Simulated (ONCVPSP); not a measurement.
# Pseudopotential generation, with input and output: C

- system: carbon (C, Z = 6), core [He], reference valence 2s1.75 2p2.25, valence charge 4.
- method: ONCV potential, LDA (Perdew-Wang 92), scalar-relativistic, made with ONCVPSP 4.0.1

### Input file
```
# ATOM AND REFERENCE CONFIGURATION
# atsym  z   nc   nv     iexc    psfile
  C 6.00    1    2  -001012      upf
#
#   n    l    f
    1    0    2.00
    2    0    1.75
    2    1    2.25
#
# PSEUDOPOTENTIAL AND OPTIMIZATION
# lmax
    1
#
#   l,   rc,      ep,       ncon, nbas, qcut
    0    1.20    0.00    3    7    4.30
    1    3.05    0.00    3    6    5.60
#
# LOCAL POTENTIAL
# lloc, lpopt,  rc(5),   dvloc0
    4    5    0.80    0.00
#
# VANDERBILT-KLEINMAN-BYLANDER PROJECTORs
# l, nproj, debl
    0    2    2.60
    1    2    3.20
#
# MODEL CORE CHARGE
# icmod, fcfact, rcfact
    3    5.00    1.35
#
# LOG DERIVATIVE ANALYSIS
# epsh1, epsh2, depsh
   -2.00    5.00    0.02
#
# OUTPUT GRID
# rlmax, drl
    6.00    0.01
#
# TEST CONFIGURATIONS
# ncnf
    4
# nvcnf
#   n    l    f
    2
    2    0    2.00
    2    1    2.00
#
    2
    2    0    2.00
    2    1    1.00
#
    2
    2    0    2.00
    2    1    0.00
#
    2
    2    0    0.00
    2    1    4.00
#
```

Command:
```bash
oncvpsp.x < C.dat > C.out
```

### Log (extracts)
```
ONCVPSP  (Optimized Norm-Conservinng Vanderbilt PSeudopotential)
scalar-relativistic version 4.0.1

#   n    l    f        energy (Ha)
    1    0    2.00    -9.9599767E+00
    2    0    1.75    -5.0546278E-01
    2    1    2.25    -2.0292518E-01

Reference configufation results
  iterations    23
  all-electron total energy (Ha)   -3.73650013D+01

Begin loop to  construct optimized pseudo wave functions
and semi-local pseudopoentials for all angular momenta

   Wellstate for l =  0  n =  4
     eigenvalue =   2.0945
     asymptotic potential =   2.5945
     half-point radius =  3.4149

Calculating optimized projector #   1

 for l=   0

    Fraction of norm inside rc  0.335806
    Optimizing pswf for qcut=   4.30 a_B^-1,  ecut=   9.26 Ha
    Residual kinetic energy error=  5.99D-03 Ha

    Energy error per electron        Cutoff
         Ha          eV             Ha
         0.01000     0.27211        7.44
         0.00100     0.02721       48.33
         0.00010     0.00272      102.09

Calculating optimized projector #   2

 for l=   0

    Fraction of norm inside rc  0.085559
    Optimizing pswf for qcut=   4.30 a_B^-1,  ecut=   9.26 Ha
    Residual kinetic energy error=  9.57D-03 Ha

    Energy error per electron        Cutoff
         Ha          eV             Ha
         0.01000     0.27211        9.12
         0.00100     0.02721       22.73
         0.00010     0.00272       61.23
         0.00001     0.00027      143.22

   Wellstate for l =  1  n =  6
     eigenvalue =   2.9971
     asymptotic potential =   3.4971
     half-point radius =  5.2735

Calculating optimized projector #   1

 for l=   1

    Fraction of norm inside rc  0.892642
    Optimizing pswf for qcut=   5.60 a_B^-1,  ecut=  15.69 Ha
    Residual kinetic energy error=  2.41D-08 Ha

    Energy error per electron        Cutoff
         Ha          eV             Ha
         0.01000     0.27211        5.93
         0.00100     0.02721        7.90
         0.00010     0.00272        9.40
         0.00001     0.00027       10.61

Calculating optimized projector #   2

 for l=   1

    Fraction of norm inside rc  0.223002
    Optimizing pswf for qcut=   5.60 a_B^-1,  ecut=  15.69 Ha
    Residual kinetic energy error=  1.48D-06 Ha

    Energy error per electron        Cutoff
         Ha          eV             Ha
         0.01000     0.27211        9.94
         0.00100     0.02721       11.74
         0.00010     0.00272       13.19
         0.00001     0.00027       14.36

Construct Vanderbilt / Kleinmman-Bylander projectors

B matrix Hermiticity error, ll=   0
   1   2   -1.0332E-04

  Orthonormal projector coefficients  8.2066E+00  2.5935E+00

B matrix Hermiticity error, ll=   1
   1   2   -3.5014E-05

  Orthonormal projector coefficients -2.0031E+01 -7.1141E-01

Model core correction analysis
  based on d2Exc/dn_idn_j

d2excae - all-electron derivatives

   -4.884407D-02   -4.240344D-02
   -4.240633D-02   -4.009534D-02

d2excps - pseudofunction derivatives with no core correction

   -5.137268D-02   -4.428948D-02
   -4.429215D-02   -4.131639D-02

rms 2nd derivative error    1.936381E-03

rmatch, rhocmatch    0.5959    1.9437

Teter function model core charge with specified parameters

d2excps - pseudofunction derivatives with core correction

   -4.807413D-02   -4.284666D-02
   -4.284810D-02   -4.056141D-02

rms 2nd derivative error    5.480999E-04

Pseudoatom total energy   -5.170471

Diagnostic tests using Vanderbilt-Kleinman-Bylander pseudopotentials
  1 or more projectors used as specified by nproj input data

   l    rcore       rmatch      e in        delta e   norm test  slope test

   0   1.2071562   1.2438081  -0.5054628   0.0001126   1.0000949   1.0051351
   0   1.2071562   1.2438081   2.0945372   0.0001469   1.0002268   1.0002268

   1   3.0510582   3.1436949  -0.2029252  -0.0000003   0.9999753   0.9999764
   1   3.0510582   3.1436949   2.9970748   0.0000305   0.9999778   0.9999778

 Testing for bound ghosts
   n   l    E NL Schr. Eq   E Basis Diag.   E Cutoff

   1   0       -0.505350       -0.479250    128.04

       1                       -8.857009     16.65  WARNING - GHOST(-)
   2   1       -0.202926       -0.202599     16.65

 Testing for highly-localized positive-energy ghosts
       l    <radius>/rc     E Basis Diag.   E Cutoff

Test configuration 0

   n   l     f        eae           eps        diff
   1   0  2.0000   -9.95997667
   2   0  1.7500   -0.50546278   -0.50535015    1.13D-04
   2   1  2.2500   -0.20292518   -0.20292552   -3.39D-07

    Total energies and differences
      AE_ref= -3.73650013D+01  AE_tst= -3.73650013D+01  dif=  0.00D+00
      PS_ref= -5.17047115D+00  PS_tst= -5.17047115D+00  dif=  0.00D+00
      PSP excitation error=  0.00D+00

Test configuration 1

   n   l     f        eae           eps        diff
   1   0  2.0000   -9.95196901
   2   0  2.0000   -0.50123527   -0.49928989    1.95D-03
   2   1  2.0000   -0.19902925   -0.19789720    1.13D-03

    Total energies and differences
      AE_ref= -3.73650013D+01  AE_tst= -3.74405939D+01  dif= -7.56D-02
      PS_ref= -5.17047115D+00  PS_tst= -5.24594878D+00  dif= -7.55D-02
      PSP excitation error= -1.15D-04

Test configuration 2

   n   l     f        eae           eps        diff
   1   0  2.0000  -10.50401816
   2   0  2.0000   -0.94092364   -0.93186098    9.06D-03
   2   1  1.0000   -0.62915546   -0.61100532    1.82D-02

    Total energies and differences
      AE_ref= -3.73650013D+01  AE_tst= -3.70369137D+01  dif=  3.28D-01
      PS_ref= -5.17047115D+00  PS_tst= -4.84951480D+00  dif=  3.21D-01
      PSP excitation error=  7.13D-03

Test configuration 3

   n   l     f        eae           eps        diff
   1   0  2.0000  -11.24411503
   2   0  2.0000   -1.47620967   -1.43790079    3.83D-02

    Total energies and differences
      AE_ref= -3.73650013D+01  AE_tst= -3.61454348D+01  dif=  1.22D+00
      PS_ref= -5.17047115D+00  PS_tst= -3.99937888D+00  dif=  1.17D+00
      PSP excitation error=  4.85D-02

Test configuration 4

   n   l     f        eae           eps        diff
   1   0  2.0000  -10.01072222
   2   1  4.0000   -0.22714840   -0.23490352   -7.76D-03

    Total energies and differences
      AE_ref= -3.73650013D+01  AE_tst= -3.68336289D+01  dif=  5.31D-01
      PS_ref= -5.17047115D+00  PS_tst= -4.63526573D+00  dif=  5.35D-01
      PSP excitation error= -3.83D-03
```

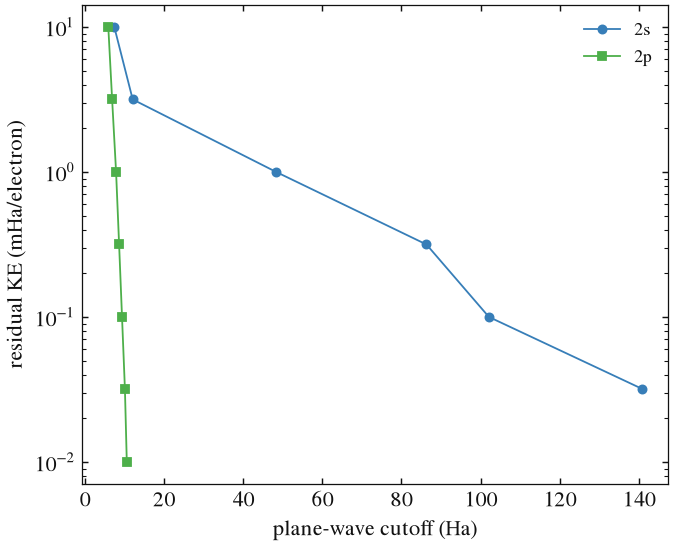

**Figure 1.** Residual kinetic energy of the pseudo-waves (the first of each channel, and further valence shells) beyond the plane-wave cutoff, as the generator prints it.

- Cutoffs for 1 mHa per electron: 2s: 48 Ha; 2p: 7.9 Ha.
- Hardest wave at 1 mHa per electron: 2s, with rc = 1.20 bohr and qcut = 4.3 1/bohr. The optimisation minimises, but can't always remove, the kinetic energy above qcut²/2 = 9.2 Ha, and a larger rc would as a rule soften the wave at some cost in transferability.
- Cutoffs for the occupied states: 48 Ha for 1 mHa and 102 Ha for 0.1 mHa per electron. The first is set by 2s. The potential isn't sound: its ghost test gives GHOST(-) flagged for p at -241.0 eV; no localised positive-energy state flagged.

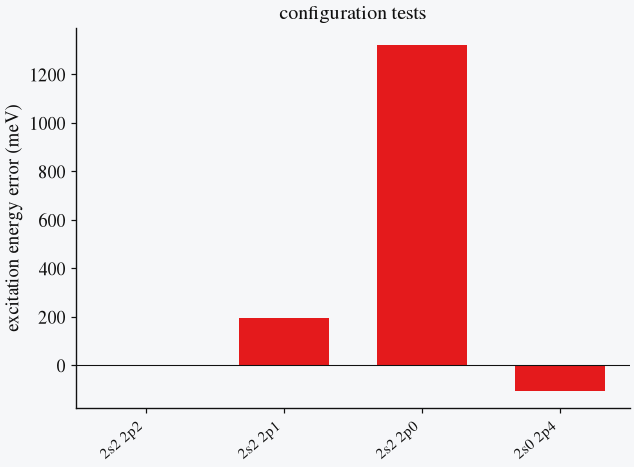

**Figure 2.** Errors, all-electron minus pseudo, of the energies of valence configurations relative to the unpolarised reference 2s1.75 2p2.25.

- Worst configuration: 2s2 2p0 (charge +2): the error is +1320 meV on an all-electron energy of +33.19 eV relative to the reference, or 4 %.
- Errors in meV: 2s2 2p2: -3.1; 2s2 2p1: +194; 2s2 2p0: +1320; 2s0 2p4: -104.

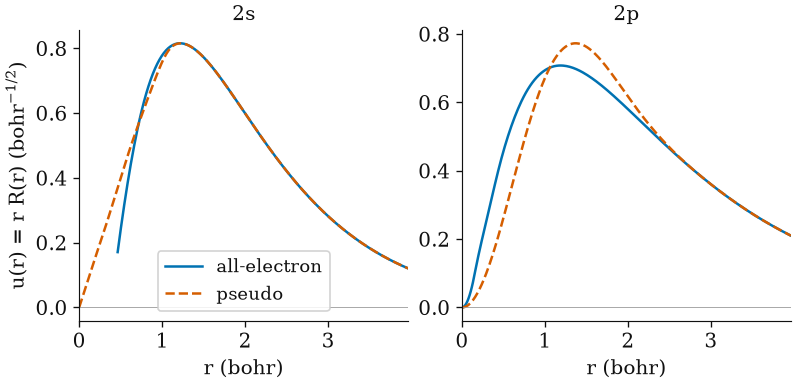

**Figure 3.** Partial waves u(r) = r R(r), all-electron (solid) and pseudo (dashed). The innermost oscillations of some all-electron curves aren't drawn. Reference configuration 2s1.75 2p2.25.

- Matching radii: 2s at 1.20 bohr; 2p at 3.05 bohr. The curves merge smoothly, so the plot gives these only roughly.
- Nodes of the pseudo-waves: 2s has no node; 2p has no node.

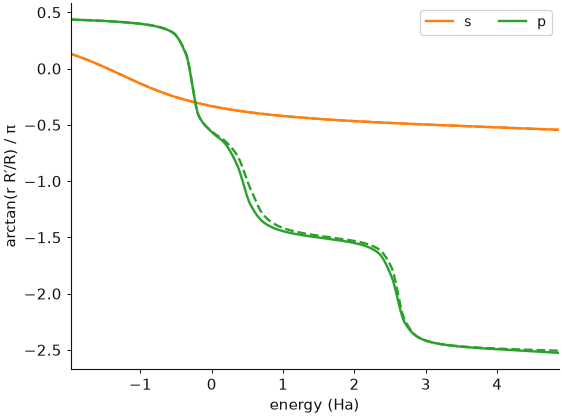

**Figure 4.** Unwrapped phase arctan(r R′/R) in units of π against energy, all-electron (solid) and pseudo (dashed); the pseudo phase is matched to the all-electron one at the reference energy. Here R(r) is the radial function. Not drawn: d: not judged; f: not judged.

- Range over which the phases agree within 0.05 rad: s: over the whole range drawn; p: up to about 0.1 Ha.
- Ghost states: the plot shows none: the two phases stay within 0.45 rad of each other in all channels drawn. The separate test gives: GHOST(-) flagged for p at -241.0 eV; no localised positive-energy state flagged. The bound ghosts lie below the range of the plot.
- Poles, where the radial function vanishes at the test radius: s: all-electron at 3.1 Ha, pseudo at 3.1 Ha; p: all-electron at -0.1, 1.5 and 4.2 Ha, pseudo at -0.1, 1.7 and 4.5 Ha.

### Summary

- outcome: generated, with a ghost state
- cutoffs needed: 48 Ha and 102 Ha (the cutoffs at which the residual kinetic energy of the hardest occupied pseudo-wave falls to 1 and 0.1 mHa per electron)
- ghost test: GHOST(-) flagged for p at -241.0 eV; no localised positive-energy state flagged
- largest excitation error: +1320 meV (all-electron minus pseudo) for 2s2 2p0, out of 4 test configurations
- rms error of d²Exc/dni dnj: 1.94 mHa without and 0.55 mHa with the model core
- range over which the phases arctan(r R′/R) at the test radius agree within 0.05 rad (a looser test near the poles than one of phase shifts): s: over the whole range computed; p: up to about 0.1 Ha; d: not judged, local potential alone; f: not judged, local potential alone
- hardware: 1 CPU thread, shared host
- wall time: 1.9 s

### Remarks

The potential has a bound ghost state, so it can't be used as it stands. An excitation error of 1320 meV in its own tests makes this a poorly transferable potential.
